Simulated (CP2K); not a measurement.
# PM6 run of C3H4BClS (SMILES ClC1=CCSB1)

What is the energy difference between two shapes of C3H4BClS at PM6? 

The calculation is run with CP2K 2026.2.

1 further run of the same task is left out (it didn't finish).

**1. Starting point**

C3H4BClS: 10 atoms, total charge 0, spin state singlet. As SMILES, `ClC1=CCSB1`. The shape comes from a force field and isn't a relaxed structure.

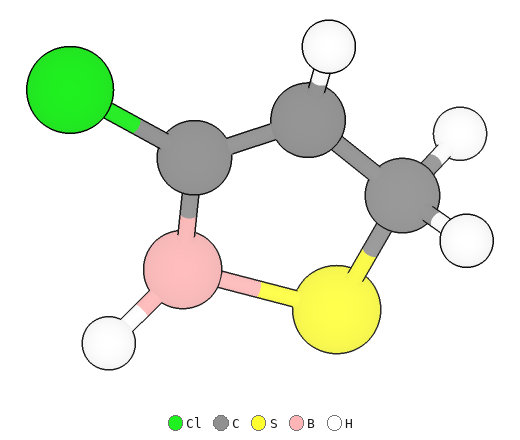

The structure, seen from a chosen angle (chlorine green, carbon grey, sulfur yellow, boron pink, hydrogen white).

**2. A single-point energy at PM6**

Contents of molecule.inp:

```
&GLOBAL
   PROJECT molecule
   RUN_TYPE ENERGY
   PRINT_LEVEL MEDIUM
&END GLOBAL

&FORCE_EVAL
   METHOD Quickstep
   &DFT
      &QS
         METHOD PM6
         EPS_DEFAULT 1.0E-10
         &SE
            &COULOMB
               CUTOFF [angstrom] 50
               RC_RANGE [angstrom] 0
            &END COULOMB
            &EXCHANGE
               CUTOFF [angstrom] 50
               RC_RANGE [angstrom] 0
            &END EXCHANGE
         &END SE
      &END QS
      &POISSON
         PERIODIC NONE
         POISSON_SOLVER ANALYTIC
      &END POISSON
      ! SCF settings
      &SCF
         SCF_GUESS ATOMIC
         EPS_SCF 1.0E-06
         MAX_SCF 50
         &OT
            MINIMIZER DIIS
            PRECONDITIONER FULL_ALL
         &END OT
         &OUTER_SCF
            EPS_SCF 1.0E-06
            MAX_SCF 5
         &END OUTER_SCF
      &END SCF
      &PRINT
         &MOMENTS
            PERIODIC F
            REFERENCE COM
            MAX_MOMENT 1
         &END MOMENTS
         &MO_CUBES
            NLUMO 5
            NHOMO -1
            WRITE_CUBE F
         &END MO_CUBES
         &HIRSHFELD OFF
         &END HIRSHFELD
      &END PRINT
   &END DFT
   &SUBSYS
      ! vacuum box
      &CELL
         ABC 15.5 16.3 16.2
         PERIODIC NONE
      &END CELL
      &COORD
         Cl     9.499850     7.439450     5.990600
         C      8.286250     7.924250     7.217100
         C      7.783150     7.066350     8.092600
         C      6.994850     7.623050     9.176900
         S      6.591150     9.382850     8.854700
         B      7.779850     9.378250     7.427800
         H      8.136650     6.022050     8.100500
         H      6.000150     7.071450     9.178400
         H      7.419650     7.514750    10.209400
         H      8.490050    10.277950     7.211100
      &END COORD
   &END SUBSYS
&END FORCE_EVAL
```

Launch:

```bash
$ OMP_NUM_THREADS=1 cp2k.psmp -i molecule.inp -o molecule.out
```

The log of the run:

```text
CP2K| version string:                                       CP2K version 2026.2
[...]
 GLOBAL| Method name                                                        CP2K
[...]
 GLOBAL| Run type                                                         ENERGY
[...]
                             - Atoms:                                         10
[...]
                             - Spherical basis functions:                     38
[...]
 Number of electrons:                                                         32
[...]
     1 OT DIIS     0.15E+00    0.0     0.27895783       -27.8150923253 -2.78E+01
[...]
     9 OT DIIS     0.15E+00    0.0     0.00000070       -33.2857085496 -6.82E-10
  *** SCF run converged in     9 steps ***
  Core-core repulsion energy [eV]:                           2320.96595945234685
  Core Hamiltonian energy [eV]:                             -1408.85987452385393
  Two-electron integral energy [eV]:                        -3635.71255441743688
  Electronic energy [eV]:                                   -3226.71615173257260
  Total energy [eV]:                                         -905.75019228022586
  Atomic reference energy [eV]:                               906.07156063402317
  Heat of formation [kcal/mol]:                                 7.41093088156917
[...]
 SE_DIPOLE| Moment [Debye]          0.94390302       1.18380196      -1.48390100
 SE_DIPOLE| Derivative [a.u.]       0.00000000       0.00000000       0.00000000
 *** WARNING in qs_scf_post_se.F:140 :: Printing of MO cube files not ***
 *** implemented for Semi-Empirical method.                           ***
 ENERGY| Total FORCE_EVAL ( QS ) energy [hartree]            -33.285708549585394
[...]
```

It took 2.6 s on 1 thread of Intel Xeon Platinum 8259CL at 2.50GHz (Skylake/Cascade Lake), shared host; peak memory 0.19 GiB.

**3. The distorted shape**

Contents of molecule.inp:

```
&GLOBAL
   PROJECT_NAME molecule
   RUN_TYPE ENERGY
   PRINT_LEVEL MEDIUM
&END GLOBAL

&FORCE_EVAL
   METHOD QS
   &DFT
      CHARGE 0
      MULTIPLICITY 1
      &QS
         METHOD PM6
         EPS_DEFAULT 1.0E-10
         &SE
            &COULOMB
               CUTOFF [angstrom] 50
               RC_RANGE [angstrom] 0
            &END COULOMB
            &EXCHANGE
               CUTOFF [angstrom] 50
               RC_RANGE [angstrom] 0
            &END EXCHANGE
         &END SE
      &END QS
      &POISSON
         PERIODIC NONE
         POISSON_SOLVER ANALYTIC
      &END POISSON
      ! self-consistent field
      &SCF
         SCF_GUESS ATOMIC
         EPS_SCF 1.0E-06
         MAX_SCF 50
         &OT ON
            MINIMIZER DIIS
            PRECONDITIONER FULL_ALL
         &END OT
         &OUTER_SCF
            EPS_SCF 1.0E-06
            MAX_SCF 5
         &END OUTER_SCF
      &END SCF
      &PRINT
         &MOMENTS
            PERIODIC F
            REFERENCE COM
            MAX_MOMENT 1
         &END MOMENTS
         &MO_CUBES
            NLUMO 5
            NHOMO -1
            WRITE_CUBE F
         &END MO_CUBES
         &HIRSHFELD OFF
         &END HIRSHFELD
      &END PRINT
   &END DFT
   ! atoms, cell and kinds
   &SUBSYS
      ! box in angstrom
      &CELL
         ABC [angstrom] 15.4 16.3 16
         PERIODIC NONE
      &END CELL
      &COORD
         Cl     9.398130     7.410832     5.987436
         C      8.131142     7.902523     7.064537
         C      7.512968     7.068914     7.913988
         C      6.901264     7.559352     9.021741
         S      6.456274     9.431023     8.720632
         B      7.807335     9.260596     7.199175
         H      8.026444     6.011556     8.059294
         H      6.001871     6.985384     9.121071
         H      7.283064     7.524808    10.012564
         H      8.257250    10.288444     7.025474
      &END COORD
   &END SUBSYS
&END FORCE_EVAL
```

Launch:

```bash
$ OMP_NUM_THREADS=1 cp2k.psmp molecule.inp > molecule.out
```

The log of the run:

```text
CP2K| version string:                                       CP2K version 2026.2
[...]
 GLOBAL| Method name                                                        CP2K
[...]
 GLOBAL| Run type                                                         ENERGY
[...]
                             - Atoms:                                         10
[...]
                             - Spherical basis functions:                     38
[...]
 Number of electrons:                                                         32
[...]
     1 OT DIIS     0.15E+00    0.0     0.28163113       -27.7141930801 -2.77E+01
[...]
    10 OT DIIS     0.15E+00    0.0     0.00000057       -33.2291782119 -3.44E-10
  *** SCF run converged in    10 steps ***
  Core-core repulsion energy [eV]:                           2342.34413556376921
  Core Hamiltonian energy [eV]:                             -1411.30646864995902
  Two-electron integral energy [eV]:                        -3670.49918094941086
  Electronic energy [eV]:                                   -3246.55605912466444
  Total energy [eV]:                                         -904.21192356089512
  Atomic reference energy [eV]:                               906.07156063402317
  Heat of formation [kcal/mol]:                                42.88425307255351
[...]
 SE_DIPOLE| Moment [Debye]         -0.24617418       2.27625700      -0.64983341
 SE_DIPOLE| Derivative [a.u.]       0.00000000       0.00000000       0.00000000
 *** WARNING in qs_scf_post_se.F:140 :: Printing of MO cube files not ***
 *** implemented for Semi-Empirical method.                           ***
 ENERGY| Total FORCE_EVAL ( QS ) energy [hartree]            -33.229178211862049
[...]
```

Wall time 2.2 s (1 thread of Intel Xeon Platinum 8259CL at 2.50GHz (Skylake/Cascade Lake), shared host); peak memory 0.19 GiB.

**4. What came out**

At PM6:

```
                              quantity          value
             first shape: total energy   -33.28571 Eh
            first shape: dipole moment         2.12 D
        first shape: heat of formation   7.4 kcal/mol
         distorted shape: total energy   -33.22918 Eh
        distorted shape: dipole moment         2.38 D
    distorted shape: heat of formation  42.9 kcal/mol
energy change with the atoms displaced       1.538 eV
```

With the atoms displaced the energy rises by 1.54 eV (35 kcal/mol). The first shape isn't relaxed at this level, so the change isn't measured from a minimum.
